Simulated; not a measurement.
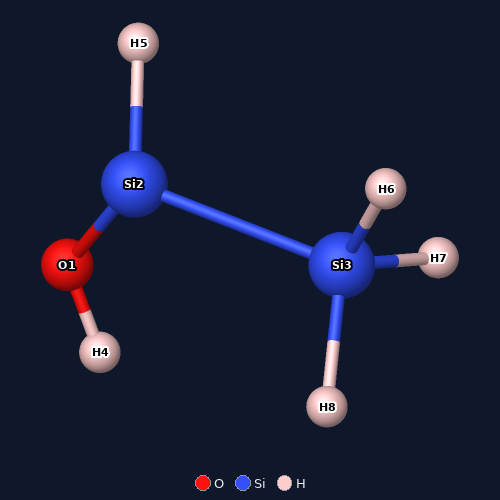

The system is H5OSi2, SMILES O[SiH][SiH3], spin multiplicity 2; the picture shows the grid point nearest to the relaxed geometry. Two internal coordinates are moved rigidly from the geometry relaxed at PBE0-D4/def2-TZVP, all others fixed. Coordinates scanned: (1) bond Si3–H7; (2) torsion H4–O1–Si2–Si3. The scan uses a 5 × 5 grid. Points are written as (first, second). Energies are in kcal/mol, from the lowest grid point. The calculation used an electronic-structure code, UKS PBE0-D4/def2-TZVPP.

Its coordinates:

```yaml
atoms:
  - { symbol: O, position_ang: [-0.9291, 0.9384, -1.7171] }
  - { symbol: Si, position_ang: [0.0904, 1.1340, -0.4250] }
  - { symbol: Si, position_ang: [-0.5014, -0.1232, 1.4626] }
  - { symbol: H, position_ang: [-1.8059, 0.5984, -1.5303] }
  - { symbol: H, position_ang: [1.4411, 0.7945, -0.9544] }
  - { symbol: H, position_ang: [0.4508, 0.2114, 2.5557] }
  - { symbol: H, position_ang: [-0.4954, -1.4871, 1.2660] }
  - { symbol: H, position_ang: [-1.8725, 0.2746, 1.8868] }
```

Range: bond Si3–H7 from 1.223 to 2.162 Å; torsion H4–O1–Si2–Si3 from 92 to 380°.

Q: What will the energy surface look like?

A: The lowest grid point is at (1.604 Å, 380°). Some other grid points that lie below all their computed neighbours, which need not make them true minima: (1.604 Å, 236°) (0.40 kcal/mol higher). The highest grid point, (2.162 Å, 308°), lies 37.2 kcal/mol above the lowest.

```csv
"torsion H4–O1–Si2–Si3 ↓, bond Si3–H7 →",1.223,1.378,1.604,1.869,2.162
380,19.7,0.9,0.0,14.4,35.0
308,21.8,3.0,2.1,16.5,37.2
236,20.0,1.2,0.4,14.9,35.5
164,20.4,1.6,0.9,15.5,36.3
92,19.8,1.1,0.3,14.8,35.6
```

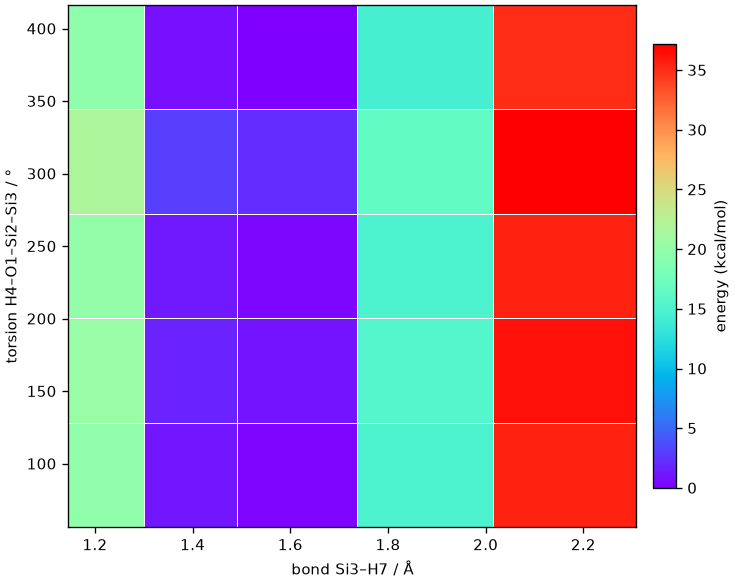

In the figure: one coloured cell a grid point.

Timing: 25 timed runs behind this (PBE0-D4/def2-TZVPP; inputs of 8 atoms) needed 2.9 to 6.5 s of wall time each (median 4.4 s), on 4 threads (processor not recorded). The program was a development build.
